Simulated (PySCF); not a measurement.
# C4H6+ (doublet): open-shell or spin-flip excitations

Aim: compute the open-shell or spin-flip excitations of C4H6+ (doublet) (`[CH2][CH+]C=C`).

Programs: PySCF 2.14.0, with routines of our own; each step states its level. All values are computed. Atoms count from 0.

## (1) The starting structure

10 atoms, charge 1, multiplicity 2; geometry from: GFN2-xTB.

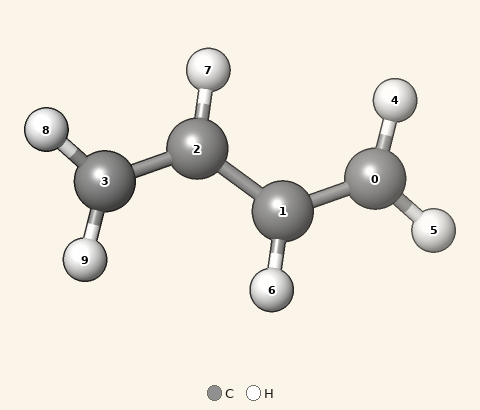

The starting geometry (carbon grey, hydrogen white).

## (2) Open-shell or spin-flip excitations: unrestricted TDA B3LYP/def2-SVPD

The job: settings as JSON, then the geometry in Å.

```
{"job": {"kind": "uabs", "xc": "B3LYP", "basis": "def2-SVPD", "nstates": 10, "tda": true}, "charge": 1, "multiplicity": 2}
C     -1.747341    -0.469140     0.428708
C     -0.471854    -0.526528    -0.034657
C      0.473205     0.527703     0.109533
C      1.749139     0.470474    -0.352789
H     -2.217203     0.457005     0.733882
H     -2.353576    -1.361872     0.509917
H     -0.130939    -1.423633    -0.545210
H      0.132968     1.423657     0.622325
H      2.356455     1.362685    -0.433398
H      2.218028    -0.455697    -0.659492
```

With the program's defaults for keys left out, this is: unrestricted TDA B3LYP/def2-SVPD, vertical, gas phase, core orbitals frozen in the response.

The run is started by

```
$ OMP_NUM_THREADS=1 python excited_run.py task.json out
```

One launch serves the whole session: the jobs run in the order shown.

The log of the run:

```text
coarse grid: 8064 points
cycle   1  E = -155.5251967299  dE =  5.453e-01  |g| = 7.869e-02  |ddm| = 3.488e+00
cycle   2  E = -155.5306996486  dE = -5.503e-03  |g| = 2.478e-02  |ddm| = 7.264e-01
cycle   3  E = -155.5309019962  dE = -2.023e-04  |g| = 2.527e-02  |ddm| = 8.448e-02
cycle   4  E = -155.5312774083  dE = -3.754e-04  |g| = 6.866e-03  |ddm| = 4.569e-02
cycle   5  E = -155.5313298702  dE = -5.246e-05  |g| = 2.244e-03  |ddm| = 2.325e-02
cycle   6  E = -155.5313413722  dE = -1.150e-05  |g| = 8.784e-04  |ddm| = 1.137e-02
cycle   7  E = -155.5313422987  dE = -9.265e-07  |g| = 3.287e-04  |ddm| = 3.979e-03
final grid: 77064 points
cycle   8  E = -155.5631588264  dE = -2.360e-05  |g| = 3.016e-03  |ddm| = 5.498e-02
cycle   9  E = -155.5631589931  dE = -1.666e-07  |g| = 2.985e-03  |ddm| = 1.299e-02
cycle  10  E = -155.5631639243  dE = -4.931e-06  |g| = 6.270e-04  |ddm| = 6.755e-03
cycle  11  E = -155.5631641572  dE = -2.329e-07  |g| = 7.250e-05  |ddm| = 1.037e-03
cycle  12  E = -155.5631641591  dE = -1.888e-09  |g| = 6.046e-05  |ddm| = 2.179e-04
cycle  13  E = -155.5631641613  dE = -2.146e-09  |g| = 7.057e-06  |ddm| = 9.839e-05
cycle  14  E = -155.5631641614  dE = -1.122e-10  |g| = 2.705e-06  |ddm| = 3.350e-05
converged SCF energy = -155.5631641614

Static polarisability (au): isotropic 50.941, principal 26.789 38.221 87.811

<S^2> of the reference = 0.7696 (exact 0.7500)

Excitations
state   eV       nm        f      <S^2>   main configurations
  1   3.0032    412.8   0.03010   0.756   Hb->Lb 0.73, Ha->La 0.24
  2   3.5282    351.4   0.00000   0.791   H-1b->Lb 0.99
  3   4.5588    272.0   0.02406   0.811   H-2b->Lb 0.89
  4   4.7097    263.3   0.00000   0.792   H-3b->Lb 0.98
  5   5.0941    243.4   0.54586   0.884   Ha->La 0.60, Hb->Lb 0.20
  6   5.4534    227.4   0.00000   2.524   Hb->L+1b 0.48, H-1a->La 0.42
  7   6.3137    196.4   0.09832   2.098   H-2a->La 0.84
  8   6.4512    192.2   0.00000   1.029   H-4b->Lb 0.85
  9   6.6345    186.9   0.00303   0.934   H-5b->Lb 0.86
 10   6.8656    180.6   0.00000   0.922   Ha->L+1a 0.44, H-1a->La 0.40, Hb->L+1b 0.09
```

Run time: 20 s. Hardware: 1 thread of Intel Xeon Platinum 8488C, shared host; peak memory 0.52 GiB.

From this job:

| quantity | value |
| --- | --- |
| ⟨S²⟩ | 0.770 |

Löwdin spin populations:

| atom | value (e) |
| --- | --- |
| C0 | 0.34 |
| C1 | 0.12 |
| C2 | 0.12 |
| C3 | 0.34 |
| H4 | 0.02 |
| H5 | 0.02 |
| H6 | 0.00 |
| H7 | 0.00 |
| H8 | 0.02 |
| H9 | 0.02 |

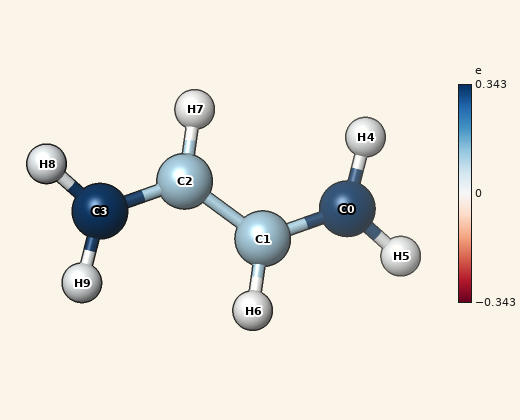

Löwdin spin populations, as colours on the atoms.

With diffuse functions Löwdin's scheme smears the spin, so small populations can have the wrong sign.

## (3) Open-shell or spin-flip excitations: unrestricted TDA B3LYP/def2-SVPD in water

The job, as its differences from that of step 2:

```diff
@@ -1,2 +1,2 @@
-{"job": {"kind": "uabs", "xc": "B3LYP", "basis": "def2-SVPD", "nstates": 10, "tda": true}, "charge": 1, "multiplicity": 2}
+{"job": {"kind": "uabs", "xc": "B3LYP", "basis": "def2-SVPD", "nstates": 10, "tda": true, "solvent": "water", "pol": false}, "charge": 1, "multiplicity": 2}
 C     -1.747341    -0.469140     0.428708
```

Method: unrestricted TDA B3LYP/def2-SVPD, vertical, IEF-PCM water (non-equilibrium linear response), core orbitals frozen in the response.

The log of the run:

```text
coarse grid: 8064 points
cycle   1  E = -155.6189373908  dE =  4.518e-01  |g| = 7.607e-02  |ddm| = 3.506e+00
cycle   2  E = -155.6236081439  dE = -4.671e-03  |g| = 3.170e-02  |ddm| = 5.954e-01
cycle   3  E = -155.6238123258  dE = -2.042e-04  |g| = 3.181e-02  |ddm| = 9.104e-02
cycle   4  E = -155.6244205292  dE = -6.082e-04  |g| = 4.758e-03  |ddm| = 5.794e-02
cycle   5  E = -155.6244654418  dE = -4.491e-05  |g| = 1.736e-03  |ddm| = 1.915e-02
cycle   6  E = -155.6244733782  dE = -7.936e-06  |g| = 3.379e-04  |ddm| = 1.126e-02
final grid: 77064 points
cycle   7  E = -155.6562880057  dE = -2.428e-05  |g| = 2.937e-03  |ddm| = 5.515e-02
cycle   8  E = -155.6562890888  dE = -1.083e-06  |g| = 2.632e-03  |ddm| = 1.270e-02
cycle   9  E = -155.6562930228  dE = -3.934e-06  |g| = 2.348e-04  |ddm| = 6.136e-03
cycle  10  E = -155.6562930491  dE = -2.633e-08  |g| = 7.458e-05  |ddm| = 4.654e-04
cycle  11  E = -155.6562930523  dE = -3.151e-09  |g| = 1.373e-05  |ddm| = 1.259e-04
cycle  12  E = -155.6562930524  dE = -8.669e-11  |g| = 9.042e-06  |ddm| = 3.650e-05
converged SCF energy = -155.6562930524

<S^2> of the reference = 0.7700 (exact 0.7500)

Excitations
state   eV       nm        f      <S^2>   main configurations
  1   2.9438    421.2   0.04255   0.757   Hb->Lb 0.77, Ha->La 0.21
  2   3.4602    358.3   0.00000   0.791   H-1b->Lb 0.99
  3   4.5017    275.4   0.05817   0.807   H-2b->Lb 0.82, Ha->La 0.12
  4   4.6809    264.9   0.00000   0.793   H-3b->Lb 0.98
  5   4.8550    255.4   0.55936   0.867   Ha->La 0.59, Hb->Lb 0.17, H-2b->Lb 0.14
  6   5.4117    229.1   0.00000   2.528   Hb->L+1b 0.47, H-1a->La 0.43
  7   6.2178    199.4   0.08458   2.089   H-2a->La 0.88
  8   6.3973    193.8   0.00000   1.026   H-4b->Lb 0.85
  9   6.6140    187.5   0.00364   0.929   H-5b->Lb 0.87
 10   6.8406    181.2   0.00000   0.921   Ha->L+1a 0.41, H-1a->La 0.41, Hb->L+1b 0.10
```

Wall time 15 s (1 thread of Intel Xeon Platinum 8488C, shared host); peak memory 0.55 GiB.

Key values:

| quantity | value |
| --- | --- |
| ⟨S²⟩ | 0.770 |

## (4) Open-shell or spin-flip excitations: unrestricted TDA TPSS/def2-SVPD

The job, as its differences from that of step 3:

```diff
@@ -1,2 +1,2 @@
-{"job": {"kind": "uabs", "xc": "B3LYP", "basis": "def2-SVPD", "nstates": 10, "tda": true, "solvent": "water", "pol": false}, "charge": 1, "multiplicity": 2}
+{"job": {"kind": "uabs", "xc": "TPSS", "basis": "def2-SVPD", "nstates": 15, "tda": true, "scf": {"guess": "sap", "fallback": true}, "grid": 1}, "charge": 1, "multiplicity": 2}
 C     -1.747341    -0.469140     0.428708
```

With the program's defaults for keys left out, this is: unrestricted TDA TPSS/def2-SVPD, vertical, gas phase, core orbitals frozen in the response.

The log of the run:

```text
final grid: 35552 points
cycle   1  E = -154.4814901396  dE = -8.964e-02  |g| = 1.296e+00  |ddm| = 4.376e+00
cycle   2  E = -150.6864422355  dE =  3.795e+00  |g| = 3.103e+00  |ddm| = 6.756e+00
cycle   3  E = -155.4900928425  dE = -4.804e+00  |g| = 4.190e-01  |ddm| = 5.212e+00
cycle   4  E = -155.5882586910  dE = -9.817e-02  |g| = 1.070e-01  |ddm| = 1.080e+00
cycle   5  E = -155.5938002246  dE = -5.542e-03  |g| = 5.011e-02  |ddm| = 2.333e-01
cycle   6  E = -155.5948417727  dE = -1.042e-03  |g| = 2.706e-02  |ddm| = 1.158e-01
cycle   7  E = -155.5953424878  dE = -5.007e-04  |g| = 7.339e-03  |ddm| = 5.508e-02
cycle   8  E = -155.5953998917  dE = -5.740e-05  |g| = 2.149e-03  |ddm| = 2.333e-02
cycle   9  E = -155.5954052523  dE = -5.361e-06  |g| = 1.150e-03  |ddm| = 9.050e-03
cycle  10  E = -155.5954058828  dE = -6.305e-07  |g| = 5.554e-04  |ddm| = 2.373e-03
cycle  11  E = -155.5954060607  dE = -1.779e-07  |g| = 8.895e-05  |ddm| = 9.708e-04
cycle  12  E = -155.5954060665  dE = -5.723e-09  |g| = 2.660e-05  |ddm| = 2.556e-04
cycle  13  E = -155.5954060672  dE = -7.006e-10  |g| = 4.440e-06  |ddm| = 1.085e-04
converged SCF energy = -155.5954060672

Static polarisability (au): isotropic 50.083, principal 26.372 38.127 85.749

<S^2> of the reference = 0.7637 (exact 0.7500)

Excitations
state   eV       nm        f      <S^2>   main configurations
  1   2.9798    416.1   0.02301   0.757   Hb->Lb 0.70, Ha->La 0.28
  2   3.3756    367.3   0.00000   0.776   H-1b->Lb 1.00
  3   4.4068    281.3   0.00961   0.778   H-2b->Lb 0.95
  4   4.5313    273.6   0.00000   0.774   H-3b->Lb 1.00
  5   5.1703    239.8   0.50385   0.890   Ha->La 0.57, Hb->Lb 0.21, H-2a->La 0.10
  6   5.3554    231.5   0.00000   2.620   Hb->L+1b 0.47, H-1a->La 0.47
  7   6.0880    203.7   0.14173   2.196   H-2a->La 0.81, H-1b->L+1b 0.09
  8   6.2498    198.4   0.00000   0.891   H-4b->Lb 0.87
  9   6.4379    192.6   0.01648   0.820   H-5b->Lb 0.94
 10   6.5146    190.3   0.00000   0.862   Ha->L+1a 0.50, H-1a->La 0.32, Hb->L+1b 0.10
 11   7.1010    174.6   0.00000   1.958   H-3a->La 0.81, Ha->L+1a 0.10
 12   7.1486    173.4   0.04082   1.712   H-4a->La 0.54, H-1b->L+1b 0.36
 13   7.2572    170.8   0.09353   1.686   H-1b->L+1b 0.52, H-4a->La 0.37
 14   7.8339    158.3   0.00000   1.325   H-2b->L+1b 0.54, Hb->L+1b 0.19, Ha->L+1a 0.17
 15   8.1234    152.6   0.03740   2.640   Hb->L+2b 0.49, H-1a->L+1a 0.45
```

It took 26 s on 1 thread of Intel Xeon Platinum 8488C, shared host; peak memory 0.34 GiB.

In short:

| quantity | value |
| --- | --- |
| ⟨S²⟩ | 0.764 |

## (5) What came out

```
                                                                                                 quantity                        value
         lowest and brightest state of nearly pure spin, of 10 (step 2, unrestricted TDA B3LYP/def2-SVPD)  3.00 eV; 5.09 eV, f = 0.546
lowest and brightest state of nearly pure spin, of 10 (step 3, unrestricted TDA B3LYP/def2-SVPD in water)  2.94 eV; 4.86 eV, f = 0.559
          lowest and brightest state of nearly pure spin, of 15 (step 4, unrestricted TDA TPSS/def2-SVPD)  2.98 eV; 5.17 eV, f = 0.504
```

What this shows: States whose ⟨S²⟩ lies well above the reference's are mixtures of spin states, an artefact of the unrestricted response, and are left out of the summary. The lowest state of nearly pure spin runs from 2.94 to 3.00 eV over the runs.
